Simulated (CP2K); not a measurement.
**GeSe (Germanium monoselenide) at PBE/TZV2P-MOLOPT-PBE-GTH (core potential)**

What is the energy change on altering one bond length of GeSe (Germanium monoselenide) at PBE/TZV2P-MOLOPT-PBE-GTH (core potential)? 

The results are computed with CP2K 2026.2.

2 further runs of the same task are left out: 2 that didn't finish.

### Step 1. Starting point

The species is GeSe (2 atoms), meant as a singlet with charge 0. As SMILES, `[Ge-]#[Se+]`. The bond length is the measured one.

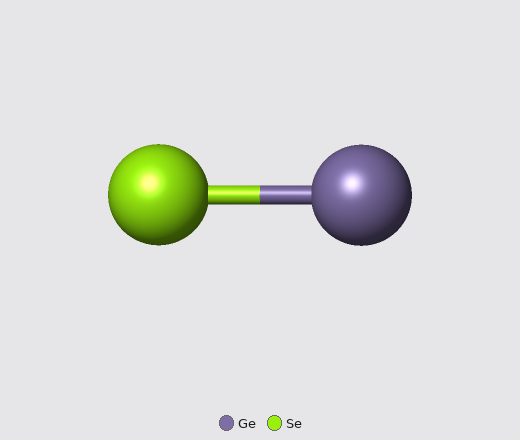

The structure, seen from a chosen angle (germanium purple, selenium green).

### Step 2. A single-point energy at PBE/TZV2P-MOLOPT-PBE-GTH (core potential)

File molecule.inp:

```
&GLOBAL
 PROJECT molecule
 RUN_TYPE ENERGY
 PRINT_LEVEL MEDIUM
&END GLOBAL
&FORCE_EVAL
 METHOD QUICKSTEP
 &DFT
  BASIS_SET_FILE_NAME BASIS_MOLOPT_UZH
  POTENTIAL_FILE_NAME POTENTIAL_UZH
  # Quickstep
  &QS
   METHOD GPW
   EPS_DEFAULT 1.0E-10
  &END QS
  &MGRID
   CUTOFF 400
   REL_CUTOFF 50
   NGRIDS 4
  &END MGRID
  &POISSON
   PERIODIC NONE
   POISSON_SOLVER MULTIPOLE
  &END POISSON
  # self-consistent field
  &SCF
   SCF_GUESS ATOMIC
   EPS_SCF 1.0E-06
   MAX_SCF 100
   ADDED_MOS 10
   &DIAGONALIZATION
    ALGORITHM STANDARD
   &END DIAGONALIZATION
   &MIXING
    METHOD BROYDEN_MIXING
    ALPHA 0.4
    NBUFFER 8
   &END MIXING
  &END SCF
  &XC
   &XC_FUNCTIONAL PBE
   &END XC_FUNCTIONAL
  &END XC
  &PRINT
   &MOMENTS
    PERIODIC F
    REFERENCE COM
    MAX_MOMENT 1
   &END MOMENTS
   &MO ON
    ENERGIES T
    OCCUPATION_NUMBERS T
    NDIGITS 6
    &EACH
     QS_SCF 0
    &END EACH
    ADD_LAST NUMERIC
   &END MO
   &HIRSHFELD OFF
   &END HIRSHFELD
  &END PRINT
 &END DFT
 # structure
 &SUBSYS
  &CELL
   ABC 7 7 9.1
   PERIODIC NONE
  &END CELL
  &COORD
   Ge     0.000000     0.000000     0.000000
   Se     0.000000     0.000000     2.134629
  &END COORD
  &TOPOLOGY
   &CENTER_COORDINATES
   &END CENTER_COORDINATES
  &END TOPOLOGY
  &KIND Ge
   BASIS_SET TZV2P-MOLOPT-PBE-GTH-q4
   POTENTIAL GTH-PBE-q4
  &END KIND
  &KIND Se
   BASIS_SET TZV2P-MOLOPT-PBE-GTH-q6
   POTENTIAL GTH-PBE-q6
  &END KIND
 &END SUBSYS
&END FORCE_EVAL
```

Command:

```bash
OMP_NUM_THREADS=1 cp2k.psmp molecule.inp > molecule.out
```

Output:

```text
CP2K| version string:                                       CP2K version 2026.2
[...]
 GLOBAL| Method name                                                        CP2K
[...]
 GLOBAL| Run type                                                         ENERGY
[...]
 DFT| Spin restricted Kohn-Sham (RKS) calculation                            RKS
 DFT| Multiplicity                                                             1
[...]
 DFT| Charge                                                                   0
[...]
 FUNCTIONAL| PBE:
 QS| Method:                                                                 GPW
[...]
 QS| Density cutoff [a.u.]:                                                200.0
[...]
 QS| Relative density cutoff [a.u.]:                                        25.0
[...]
                             - Atoms:                                          2
[...]
                             - Spherical basis functions:                     58
[...]
 Number of electrons:                                                         10
[...]
     1 NoMix/Diag. 0.40E+00    0.5     0.67172199       -13.2271350235 -1.32E+01
[...]
    15 Broy./Diag. 0.40E+00    0.6     0.00000073       -13.3250151796  3.69E-06
  *** SCF run converged in    15 steps ***
[...]
  Overlap energy of the core charge distribution:               0.00000034228069
  Self energy of the core charge distribution:                -28.24692146809569
  Core Hamiltonian energy:                                      6.26460202417365
  Hartree energy:                                              11.76351113071522
  Exchange-correlation energy:                                 -3.10620720863187
  Total energy:                                               -13.32501517955799
[...]
                     Mulliken Population Analysis
 #  Atom  Element  Kind  Atomic population                           Net charge
       1     Ge       1          3.964954                              0.035046
       2     Se       2          6.035046                             -0.035046
 # Total charge                             10.000000                 -0.000000
[...]
  Dipole moment [Debye]
    X= -0.8608867E-11 Y= -0.8623752E-11 Z= -0.1590967E+01  Total=      1.5909669
 ENERGY| Total FORCE_EVAL ( QS ) energy [hartree]            -13.325015179557992
[...]
```

Run time: 9.3 s. Hardware: 1 thread of Arm Neoverse V2, shared host; peak memory 0.78 GiB.

### Step 3. The distorted shape, same level

File job.inp:

```
&GLOBAL
 PROJECT job
 RUN_TYPE ENERGY
 PRINT_LEVEL MEDIUM
&END GLOBAL

&FORCE_EVAL
 METHOD QS
 &DFT
  BASIS_SET_FILE_NAME BASIS_MOLOPT_UZH
  POTENTIAL_FILE_NAME POTENTIAL_UZH
  &QS
   METHOD GPW
   EPS_DEFAULT 1.0E-10
  &END QS
  &MGRID
   CUTOFF 400
   REL_CUTOFF 50
   NGRIDS 4
  &END MGRID
  &POISSON
   PERIODIC NONE
   POISSON_SOLVER MULTIPOLE
  &END POISSON
  &SCF
   SCF_GUESS ATOMIC
   EPS_SCF 1.0E-06
   MAX_SCF 100
   ADDED_MOS 5
   &DIAGONALIZATION
    ALGORITHM STANDARD
   &END DIAGONALIZATION
   &MIXING
    METHOD BROYDEN_MIXING
    ALPHA 0.3
    NBUFFER 8
   &END MIXING
  &END SCF
  &XC
   &XC_FUNCTIONAL PBE
   &END XC_FUNCTIONAL
  &END XC
  &PRINT
   &MOMENTS
    PERIODIC F
    REFERENCE COM
    MAX_MOMENT 1
   &END MOMENTS
   &MO ON
    ENERGIES T
    OCCUPATION_NUMBERS T
    NDIGITS 6
    &EACH
     QS_SCF 0
    &END EACH
    ADD_LAST NUMERIC
   &END MO
   &HIRSHFELD OFF
   &END HIRSHFELD
  &END PRINT
 &END DFT
 &SUBSYS
  &CELL
   ABC 7 7 9.5
   PERIODIC NONE
  &END CELL
  &COORD
   Ge     0.000000     0.000000    -0.320171
   Se     0.000000     0.000000     2.134629
  &END COORD
  &TOPOLOGY
   &CENTER_COORDINATES
   &END CENTER_COORDINATES
  &END TOPOLOGY
  &KIND Ge
   BASIS_SET TZV2P-MOLOPT-PBE-GTH-q4
   POTENTIAL GTH-PBE-q4
  &END KIND
  &KIND Se
   BASIS_SET TZV2P-MOLOPT-PBE-GTH-q6
   POTENTIAL GTH-PBE-q6
  &END KIND
 &END SUBSYS
&END FORCE_EVAL
```

Command:

```bash
OMP_NUM_THREADS=1 cp2k.psmp job.inp > job.out
```

Output:

```text
CP2K| version string:                                       CP2K version 2026.2
[...]
 GLOBAL| Method name                                                        CP2K
[...]
 GLOBAL| Run type                                                         ENERGY
[...]
 DFT| Spin restricted Kohn-Sham (RKS) calculation                            RKS
 DFT| Multiplicity                                                             1
[...]
 DFT| Charge                                                                   0
[...]
 FUNCTIONAL| PBE:
 QS| Method:                                                                 GPW
[...]
 QS| Density cutoff [a.u.]:                                                200.0
[...]
 QS| Relative density cutoff [a.u.]:                                        25.0
[...]
                             - Atoms:                                          2
[...]
                             - Spherical basis functions:                     58
[...]
 Number of electrons:                                                         10
[...]
     1 NoMix/Diag. 0.30E+00    0.5     0.55186529       -13.1750785612 -1.32E+01
[...]
    18 Broy./Diag. 0.30E+00    0.6     0.00000087       -13.3018237002 -2.09E-06
  *** SCF run converged in    18 steps ***
[...]
  Overlap energy of the core charge distribution:               0.00000000226092
  Self energy of the core charge distribution:                -28.24692146809569
  Core Hamiltonian energy:                                      6.08147959436444
  Hartree energy:                                              11.89418138876574
  Exchange-correlation energy:                                 -3.03056321746002
  Total energy:                                               -13.30182370016460
[...]
                     Mulliken Population Analysis
 #  Atom  Element  Kind  Atomic population                           Net charge
       1     Ge       1          3.846087                              0.153913
       2     Se       2          6.153913                             -0.153913
 # Total charge                             10.000000                  0.000000
[...]
  Dipole moment [Debye]
    X=  0.9819744E-11 Y=  0.9821270E-11 Z= -0.2706197E+01  Total=      2.7061971
 ENERGY| Total FORCE_EVAL ( QS ) energy [hartree]            -13.301823700164601
[...]
```

Run time: 11 s. Hardware: 1 thread of Arm Neoverse V2, shared host; peak memory 0.78 GiB.

### Step 4. What came out

Level: PBE/TZV2P-MOLOPT-PBE-GTH (core potential).

| quantity | value |
| --- | --- |
| first shape: total energy | -13.32502 Eh |
| first shape: dipole moment | 1.59 D |
| first shape: HOMO energy | -6.36 eV |
| first shape: LUMO energy | -2.93 eV |
| first shape: HOMO–LUMO gap | 3.43 eV |
| distorted shape: total energy | -13.30182 Eh |
| distorted shape: dipole moment | 2.71 D |
| distorted shape: HOMO energy | -5.78 eV |
| distorted shape: LUMO energy | -3.54 eV |
| distorted shape: HOMO–LUMO gap | 2.24 eV |
| energy change with the Ge1–Se2 bond stretched from 2.135 to 2.455 Å | 0.631 eV |

In words: With the Ge1–Se2 bond stretched from 2.135 to 2.455 Å the energy rises by 0.63 eV (14.6 kcal/mol). The first shape isn't relaxed at this level, so the change isn't measured from a minimum.
